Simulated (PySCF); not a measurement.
## C$_{6}$H$_{12}$O: geometry relaxation

System: C$_{6}$H$_{12}$O, SMILES OCC1CCCC1.
Method: PBE0-D3(BJ)/def2-SVP geometry optimisation from a GFN2-xTB Hessian, gas phase (PySCF 2.14.0).

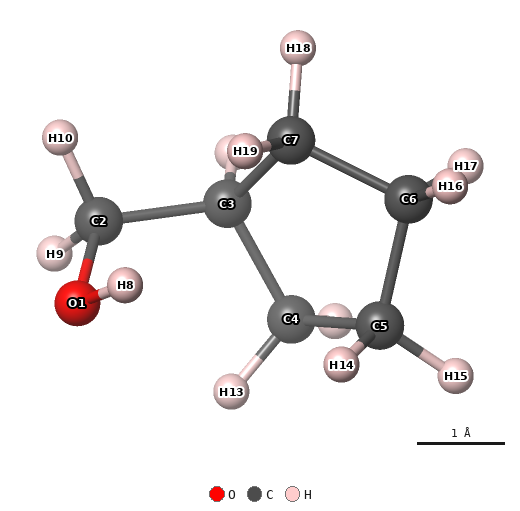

Fig. 1: The input geometry (ball-and-stick view, seen at a tilt; atoms are numbered from 1 in the order of the input).

## The input
```
{"job": {"kind": "geom", "xc": "PBE0", "basis": "def2-SVP", "d3": "d3bj", "grid": 1, "maxiter": 40}, "charge": 0, "multiplicity": 1}
O      2.114299     0.664252     0.928054
C      1.971411    -0.266064    -0.115486
C      0.527967    -0.417197    -0.614245
C     -0.144142     0.949345    -0.868934
C     -1.307595     1.036582     0.122229
C     -1.715235    -0.419130     0.326965
C     -0.373278    -1.143003     0.402877
H      1.460838     0.461227     1.607672
H      2.607385     0.106172    -0.922537
H      2.351209    -1.252473     0.194581
H      0.569179    -0.993673    -1.541881
H     -0.518652     0.998837    -1.891312
H      0.565426     1.763202    -0.726993
H     -0.967512     1.462384     1.068125
H     -2.123952     1.652528    -0.251989
H     -2.323127    -0.568347     1.218700
H     -2.279286    -0.771060    -0.538198
H     -0.459470    -2.206172     0.181978
H      0.034731    -1.048158     1.412931
```

The first line tells a small driver script what to run in PySCF; the rest is the geometry in Å.

Command:
```bash
OMP_NUM_THREADS=1 python <driver script> task.json out
```

## Output
```
step      E/eV     max force
  0     -8449.29255   0.6219
  1     -8449.33155   0.5303
  2     -8449.32122   0.7462
  3     -8449.33847   0.0579
  4     -8449.33854   0.3630
  5     -8449.34004   0.1300
  6     -8449.34035   0.0461
  7     -8449.33763   0.1874
  8     -8449.34031   0.0584
  9     -8449.33920   0.0876
 10     -8449.34007   0.0064
```

## Trajectory as extended XYZ (Å, eV, eV/Å), 11 frames, from step=0 to step=10
```
19
Properties=species:S:1:pos:R:3:forces:R:3 step=0 energy=-8449.29255
O     2.1143    0.6643    0.9281   -0.1790   0.0610   0.0360
C     1.9714   -0.2661   -0.1155   -0.3750   0.1150   0.2160
C     0.5280   -0.4172   -0.6142    0.4250   0.2140   0.3840
C    -0.1441    0.9493   -0.8689   -0.0980  -0.1750   0.2720
C    -1.3076    1.0366    0.1222    0.0790  -0.4160  -0.3770
C    -1.7152   -0.4191    0.3270    0.4930   0.2230   0.2010
C    -0.3733   -1.1430    0.4029   -0.2760   0.2980  -0.4710
H     1.4608    0.4612    1.6077    0.0810  -0.0500  -0.0170
H     2.6074    0.1062   -0.9225    0.1820   0.0040  -0.2480
H     2.3512   -1.2525    0.1946    0.1250  -0.2530  -0.0650
H     0.5692   -0.9937   -1.5419   -0.0010  -0.1860  -0.2520
H    -0.5187    0.9988   -1.8913   -0.1230   0.0500  -0.3530
H     0.5654    1.7632   -0.7270    0.2160   0.3000  -0.0280
H    -0.9675    1.4624    1.0681    0.1150   0.1640   0.3390
H    -2.1240    1.6525   -0.2520   -0.2930   0.3020  -0.0310
H    -2.3231   -0.5683    1.2187   -0.3170  -0.1030   0.2560
H    -2.2793   -0.7711   -0.5382   -0.2430  -0.1450  -0.2940
H    -0.4595   -2.2062    0.1820    0.0410  -0.4010   0.0460
H     0.0347   -1.0482    1.4129    0.1450  -0.0020   0.3870
19
Properties=species:S:1:pos:R:3:forces:R:3 step=1 energy=-8449.33155
O     2.0953    0.6530    0.9578   -0.3590  -0.1270   0.3690
C     1.9691   -0.2480   -0.1117   -0.1250  -0.0110   0.0960
C     0.5323   -0.4126   -0.6083    0.1790   0.0780   0.1030
C    -0.1555    0.9444   -0.8909   -0.0150  -0.0390   0.0980
C    -1.3072    1.0405    0.1115   -0.0040  -0.0930  -0.1290
C    -1.7197   -0.4119    0.3212    0.1410   0.0700   0.0930
C    -0.3779   -1.1313    0.4093   -0.0640   0.0500  -0.1570
H     1.5232    0.3479    1.6837    0.3210   0.1180  -0.3880
H     2.5941    0.1607   -0.9185    0.0480  -0.0100  -0.0670
H     2.3800   -1.2432    0.1516    0.0370  -0.0400  -0.0380
H     0.5793   -1.0073   -1.5321    0.0050  -0.0590  -0.0740
H    -0.5464    0.9651   -1.9164   -0.0380   0.0140  -0.1110
H     0.5499    1.7766   -0.7844    0.0630   0.1080  -0.0260
H    -0.9425    1.4601    1.0607    0.0450   0.0450   0.1000
H    -2.1271    1.6797   -0.2379   -0.0970   0.1040  -0.0030
H    -2.3504   -0.5649    1.2057   -0.1130  -0.0370   0.0830
H    -2.2806   -0.7703   -0.5541   -0.0800  -0.0500  -0.0970
H    -0.4490   -2.2085    0.2152    0.0160  -0.1270   0.0290
H     0.0236   -1.0208    1.4301    0.0410   0.0060   0.1200
19
Properties=species:S:1:pos:R:3:forces:R:3 step=2 energy=-8449.32122
O     2.0604    0.6368    1.0003    0.4390   0.1630  -0.5810
C     1.9683   -0.2426   -0.0915    0.1680   0.0000  -0.0150
C     0.5484   -0.4113   -0.6116   -0.1230  -0.0630  -0.1630
C    -0.1612    0.9366   -0.9125    0.0670   0.1470  -0.1200
C    -1.2815    1.0446    0.1253   -0.0720   0.2230   0.1050
C    -1.7109   -0.4042    0.3283   -0.1710  -0.0770  -0.0550
C    -0.3751   -1.1375    0.3951    0.0830  -0.0980   0.1670
H     1.4145    0.3723    1.6455   -0.4210  -0.2350   0.5050
H     2.6086    0.1809   -0.8871   -0.0720  -0.0130   0.1030
H     2.3907   -1.2453    0.1479   -0.0570   0.1110   0.0220
H     0.6129   -1.0131   -1.5373    0.0070   0.0660   0.0910
H    -0.5956    0.9180   -1.9317    0.0810  -0.0040   0.1960
H     0.5392    1.7929   -0.8708   -0.1410  -0.1940   0.0040
H    -0.8689    1.4412    1.0770   -0.0680  -0.0640  -0.1730
H    -2.1050    1.7221   -0.1735    0.1680  -0.1500   0.0270
H    -2.3522   -0.5678    1.2127    0.0990   0.0360  -0.0730
H    -2.2871   -0.7503   -0.5527    0.0710   0.0520   0.0910
H    -0.4462   -2.2219    0.2043   -0.0120   0.1100  -0.0130
H     0.0310   -1.0422    1.4249   -0.0460  -0.0100  -0.1170
19
Properties=species:S:1:pos:R:3:forces:R:3 step=3 energy=-8449.33847
O     2.0802    0.6339    0.9815   -0.0470  -0.0050  -0.0050
C     1.9702   -0.2457   -0.1065    0.0140  -0.0040   0.0050
C     0.5398   -0.4093   -0.6090   -0.0110  -0.0070   0.0000
C    -0.1571    0.9449   -0.8994   -0.0070  -0.0200   0.0030
C    -1.3046    1.0445    0.1082    0.0190  -0.0190   0.0170
C    -1.7171   -0.4081    0.3265   -0.0140  -0.0040  -0.0170
C    -0.3747   -1.1290    0.4083    0.0060  -0.0120   0.0110
H     1.4940    0.3188    1.6786    0.0560  -0.0110  -0.0100
H     2.5966    0.1798   -0.9076   -0.0070  -0.0050   0.0210
H     2.3916   -1.2456    0.1315   -0.0090   0.0260   0.0000
H     0.5903   -1.0091   -1.5329    0.0000   0.0020   0.0020
H    -0.5568    0.9523   -1.9252   -0.0040  -0.0030  -0.0160
H     0.5433    1.7874   -0.8135    0.0160   0.0190  -0.0030
H    -0.9276    1.4636    1.0568    0.0060   0.0030   0.0120
H    -2.1270    1.6924   -0.2284   -0.0210   0.0170  -0.0080
H    -2.3524   -0.5625    1.2126    0.0040   0.0020  -0.0050
H    -2.2854   -0.7701   -0.5484    0.0050   0.0020   0.0060
H    -0.4407   -2.2127    0.2257   -0.0020   0.0190   0.0010
H     0.0277   -1.0162    1.4335   -0.0050   0.0000  -0.0110
19
Properties=species:S:1:pos:R:3:forces:R:3 step=4 energy=-8449.33854
O     2.0574    0.6465    0.9936   -0.2180  -0.1330   0.2580
C     1.9651   -0.2327   -0.0957    0.0150   0.0180  -0.0420
C     0.5413   -0.4108   -0.6118   -0.0370  -0.0100  -0.0360
C    -0.1651    0.9365   -0.9165    0.0160   0.0340  -0.0310
C    -1.2937    1.0473    0.1116   -0.0070   0.0480   0.0250
C    -1.7177   -0.4026    0.3261   -0.0180  -0.0120  -0.0200
C    -0.3790   -1.1330    0.4001    0.0150   0.0040   0.0360
H     1.5161    0.2855    1.7128    0.2150   0.1280  -0.2420
H     2.5929    0.2023   -0.8908   -0.0150  -0.0070   0.0180
H     2.3968   -1.2278    0.1406   -0.0020   0.0120   0.0170
H     0.6078   -1.0149   -1.5329    0.0000   0.0180   0.0200
H    -0.5874    0.9195   -1.9365    0.0290   0.0000   0.0740
H     0.5339    1.7873   -0.8640   -0.0510  -0.0720  -0.0020
H    -0.8909    1.4544    1.0573   -0.0180  -0.0200  -0.0520
H    -2.1158    1.7106   -0.2043    0.0490  -0.0440   0.0050
H    -2.3526   -0.5576    1.2133    0.0250   0.0100  -0.0140
H    -2.2915   -0.7571   -0.5491    0.0150   0.0130   0.0200
H    -0.4513   -2.2150    0.2121   -0.0070   0.0130  -0.0120
H     0.0240   -1.0292    1.4264   -0.0050   0.0000  -0.0220
19
Properties=species:S:1:pos:R:3:forces:R:3 step=5 energy=-8449.34004
O     2.0579    0.6532    0.9876   -0.0880  -0.0120   0.0950
C     1.9637   -0.2335   -0.0948   -0.0040   0.0090  -0.0290
C     0.5402   -0.4118   -0.6129   -0.0130  -0.0040  -0.0160
C    -0.1644    0.9361   -0.9143    0.0110   0.0180  -0.0110
C    -1.2932    1.0462    0.1130   -0.0110   0.0310   0.0070
C    -1.7177   -0.4035    0.3265   -0.0100  -0.0060  -0.0050
C    -0.3800   -1.1357    0.3971    0.0090   0.0050   0.0190
H     1.5199    0.3035    1.7083    0.0750   0.0240  -0.0680
H     2.5945    0.1932   -0.8906    0.0010   0.0030  -0.0100
H     2.3918   -1.2267    0.1517    0.0070  -0.0190   0.0100
H     0.6078   -1.0131   -1.5352    0.0020   0.0070   0.0110
H    -0.5850    0.9234   -1.9335    0.0100  -0.0030   0.0330
H     0.5356    1.7840   -0.8580   -0.0240  -0.0310  -0.0020
H    -0.8925    1.4537    1.0584   -0.0070  -0.0110  -0.0280
H    -2.1146    1.7080   -0.2051    0.0300  -0.0250   0.0050
H    -2.3493   -0.5581    1.2155    0.0110   0.0060  -0.0070
H    -2.2941   -0.7561   -0.5471    0.0080   0.0070   0.0100
H    -0.4554   -2.2162    0.2032   -0.0040   0.0000  -0.0060
H     0.0250   -1.0373    1.4225   -0.0020   0.0010  -0.0080
19
Properties=species:S:1:pos:R:3:forces:R:3 step=6 energy=-8449.34035
O     2.0304    0.6618    1.0019   -0.0400  -0.0180  -0.0020
C     1.9580   -0.2226   -0.0865    0.0060  -0.0080   0.0200
C     0.5410   -0.4158   -0.6184    0.0170   0.0160  -0.0100
C    -0.1668    0.9279   -0.9265   -0.0060   0.0060   0.0060
C    -1.2824    1.0487    0.1133    0.0070   0.0040  -0.0070
C    -1.7142   -0.3976    0.3344    0.0050   0.0010  -0.0100
C    -0.3824   -1.1432    0.3867    0.0020   0.0020   0.0100
H     1.5149    0.2899    1.7262    0.0320  -0.0030  -0.0330
H     2.5910    0.2157   -0.8751   -0.0110  -0.0030   0.0080
H     2.3970   -1.2121    0.1609   -0.0060   0.0190   0.0030
H     0.6231   -1.0170   -1.5393    0.0030   0.0040   0.0080
H    -0.6005    0.9034   -1.9395    0.0040  -0.0020   0.0190
H     0.5336    1.7756   -0.8880   -0.0150  -0.0110  -0.0080
H    -0.8681    1.4571    1.0517    0.0000  -0.0060  -0.0150
H    -2.1028    1.7127   -0.1991    0.0030   0.0020   0.0020
H    -2.3330   -0.5456    1.2328   -0.0030  -0.0010   0.0020
H    -2.3069   -0.7454   -0.5300    0.0050   0.0040   0.0070
H    -0.4721   -2.2194    0.1765    0.0000  -0.0040   0.0020
H     0.0303   -1.0650    1.4104   -0.0030  -0.0010  -0.0030
19
Properties=species:S:1:pos:R:3:forces:R:3 step=7 energy=-8449.33763
O     1.9642    0.6960    1.0250   -0.0750  -0.1540   0.0760
C     1.9441   -0.1973   -0.0605   -0.0280   0.0350  -0.0060
C     0.5452   -0.4234   -0.6320    0.0530   0.0100  -0.0100
C    -0.1766    0.9074   -0.9574   -0.0050   0.0590  -0.0210
C    -1.2513    1.0539    0.1218    0.0210   0.0330  -0.0170
C    -1.7061   -0.3845    0.3483    0.0120  -0.0200   0.0000
C    -0.3889   -1.1631    0.3575   -0.0110  -0.0260   0.0280
H     1.5019    0.2750    1.7609    0.0700   0.0860  -0.0990
H     2.5885    0.2514   -0.8336   -0.0110   0.0040  -0.0030
H     2.3996   -1.1737    0.2054   -0.0090   0.0120   0.0050
H     0.6663   -1.0238   -1.5502    0.0000   0.0190   0.0370
H    -0.6533    0.8461   -1.9526    0.0410   0.0070   0.0970
H     0.5227    1.7603   -0.9766   -0.0720  -0.0750  -0.0090
H    -0.7913    1.4502    1.0458   -0.0300  -0.0290  -0.0740
H    -2.0688    1.7365   -0.1606    0.0320  -0.0180   0.0070
H    -2.3010   -0.5243    1.2648    0.0080  -0.0040  -0.0140
H    -2.3336   -0.7130   -0.5001    0.0280   0.0130   0.0360
H    -0.5105   -2.2294    0.1078    0.0070   0.0550   0.0200
H     0.0392   -1.1350    1.3789   -0.0300  -0.0070  -0.0520
19
Properties=species:S:1:pos:R:3:forces:R:3 step=8 energy=-8449.34031
O     1.9979    0.6728    1.0149   -0.0220  -0.0110   0.0530
C     1.9504   -0.2099   -0.0752    0.0140  -0.0050   0.0020
C     0.5430   -0.4178   -0.6237   -0.0130  -0.0080   0.0080
C    -0.1724    0.9186   -0.9406    0.0040  -0.0160   0.0070
C    -1.2697    1.0516    0.1137   -0.0040  -0.0120   0.0030
C    -1.7104   -0.3909    0.3401   -0.0070   0.0040   0.0150
C    -0.3852   -1.1502    0.3754    0.0020  -0.0100  -0.0150
H     1.5242    0.2676    1.7499    0.0260   0.0190  -0.0440
H     2.5853    0.2382   -0.8564    0.0010  -0.0020   0.0050
H     2.3995   -1.1932    0.1766   -0.0020   0.0090  -0.0070
H     0.6426   -1.0192   -1.5421    0.0000  -0.0060  -0.0060
H    -0.6238    0.8761   -1.9439   -0.0120  -0.0070  -0.0270
H     0.5245    1.7684   -0.9295    0.0180   0.0230  -0.0050
H    -0.8354    1.4555    1.0434    0.0080   0.0080   0.0190
H    -2.0877    1.7231   -0.1868   -0.0140   0.0090  -0.0040
H    -2.3193   -0.5344    1.2464    0.0020   0.0010  -0.0040
H    -2.3174   -0.7316   -0.5162   -0.0050  -0.0060  -0.0070
H    -0.4886   -2.2221    0.1488    0.0010   0.0060   0.0030
H     0.0328   -1.0933    1.3977    0.0030   0.0030   0.0060
19
Properties=species:S:1:pos:R:3:forces:R:3 step=9 energy=-8449.33920
O     1.9700    0.6773    1.0349    0.0450   0.0180  -0.0730
C     1.9456   -0.1983   -0.0632    0.0000   0.0120   0.0070
C     0.5462   -0.4203   -0.6289    0.0000   0.0030  -0.0090
C    -0.1774    0.9090   -0.9565    0.0080   0.0290  -0.0250
C    -1.2547    1.0549    0.1175   -0.0020   0.0160  -0.0030
C    -1.7057   -0.3839    0.3474    0.0070  -0.0040   0.0060
C    -0.3870   -1.1576    0.3635   -0.0020  -0.0030   0.0000
H     1.5046    0.2563    1.7632   -0.0340  -0.0320   0.0480
H     2.5838    0.2631   -0.8348   -0.0140  -0.0070   0.0210
H     2.4035   -1.1781    0.1863    0.0000   0.0140  -0.0010
H     0.6638   -1.0227   -1.5451   -0.0020   0.0050   0.0080
H    -0.6514    0.8445   -1.9510    0.0230   0.0040   0.0480
H     0.5176    1.7637   -0.9777   -0.0350  -0.0470  -0.0020
H    -0.7981    1.4534    1.0402   -0.0100  -0.0080  -0.0210
H    -2.0719    1.7355   -0.1681    0.0130  -0.0110   0.0010
H    -2.3041   -0.5237    1.2612    0.0040   0.0000  -0.0030
H    -2.3277   -0.7168   -0.5018    0.0020   0.0010   0.0040
H    -0.5040   -2.2247    0.1209    0.0000   0.0110   0.0030
H     0.0371   -1.1223    1.3847   -0.0050  -0.0020  -0.0100
19
Properties=species:S:1:pos:R:3:forces:R:3 step=10 energy=-8449.34007
O     1.9879    0.6727    1.0248   -0.0020  -0.0010   0.0040
C     1.9489   -0.2049   -0.0702    0.0020  -0.0030   0.0020
C     0.5442   -0.4186   -0.6255   -0.0010   0.0000  -0.0010
C    -0.1745    0.9147   -0.9473    0.0010  -0.0020   0.0000
C    -1.2643    1.0532    0.1146    0.0000  -0.0010   0.0010
C    -1.7087   -0.3878    0.3433   -0.0010   0.0000  -0.0020
C    -0.3860   -1.1527    0.3708    0.0010   0.0010   0.0010
H     1.5177    0.2594    1.7563    0.0020   0.0010  -0.0060
H     2.5843    0.2501   -0.8469   -0.0020   0.0000   0.0030
H     2.4022   -1.1869    0.1779    0.0000   0.0050  -0.0010
H     0.6513   -1.0207   -1.5429    0.0000   0.0000   0.0010
H    -0.6348    0.8627   -1.9471   -0.0010  -0.0020  -0.0020
H     0.5214    1.7665   -0.9498    0.0000   0.0000  -0.0030
H    -0.8215    1.4558    1.0415    0.0010   0.0010   0.0020
H    -2.0823    1.7278   -0.1806   -0.0020   0.0010  -0.0020
H    -2.3132   -0.5296    1.2527    0.0010   0.0010   0.0010
H    -2.3220   -0.7262   -0.5100    0.0000   0.0000   0.0010
H    -0.4947   -2.2226    0.1384    0.0000  -0.0020   0.0000
H     0.0343   -1.1039    1.3927    0.0010   0.0000   0.0010
```

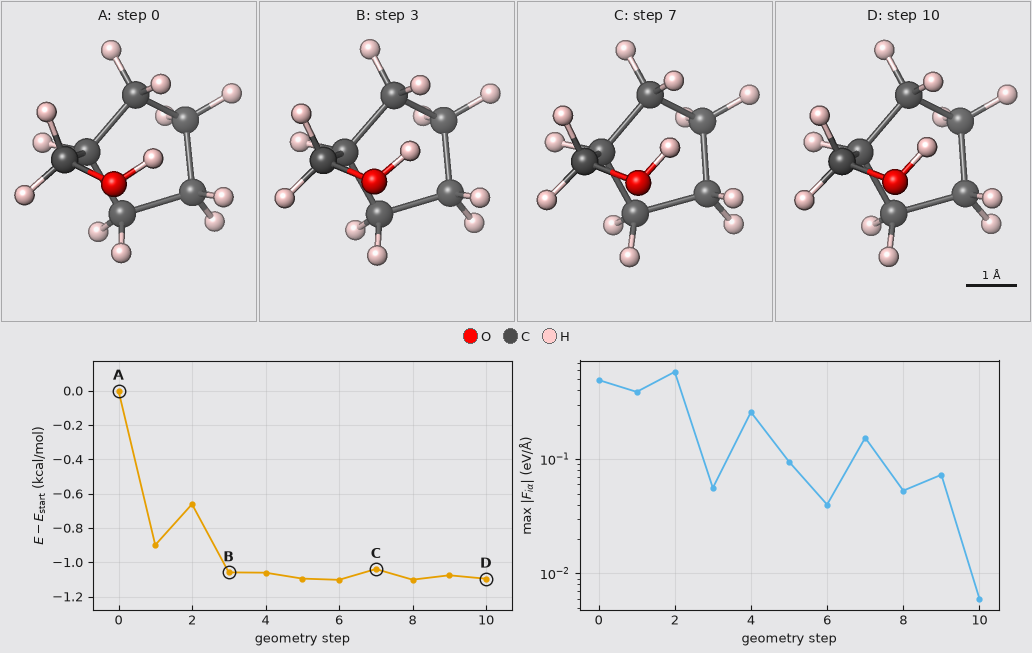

Fig. 2: Frames of the relaxation (ball-and-stick view, seen at a tilt) above the curves, on which the letters mark them (steps are counted from 0).

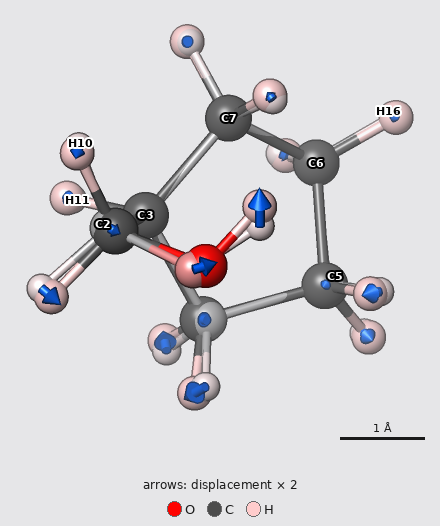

Fig. 3: Start (faint) and end (solid) with the displacements as blue arrows, magnified 2 times (ball-and-stick view, seen at a tilt). The two geometries are laid on each other by the best rigid fit. H8 moves most after the best rigid fit: 0.26 Å. Largest moves by element: H 0.26 Å, O 0.16 Å, C 0.09 Å. Distances before and after: C7–H19 1.093 → 1.106 Å, C2–C3 1.535 → 1.526 Å, C2–H9 1.093 → 1.102 Å, C2–H10 1.102 → 1.110 Å. Over 10 geometry steps the energy falls by 1.10 kcal/mol. The largest force component goes from 0.49 to 0.006 eV/Å. (Atoms are counted from 1 in the order of the input.)

## Summary

- outcome: converged
- total energy: −310.507523 hartree
- hardware: 1 CPU thread, shared host
- wall time: 1.7 min
- peak memory: 0.65 GiB

Hardware used: one thread of Arm Neoverse V2. The machine was shared with other jobs.
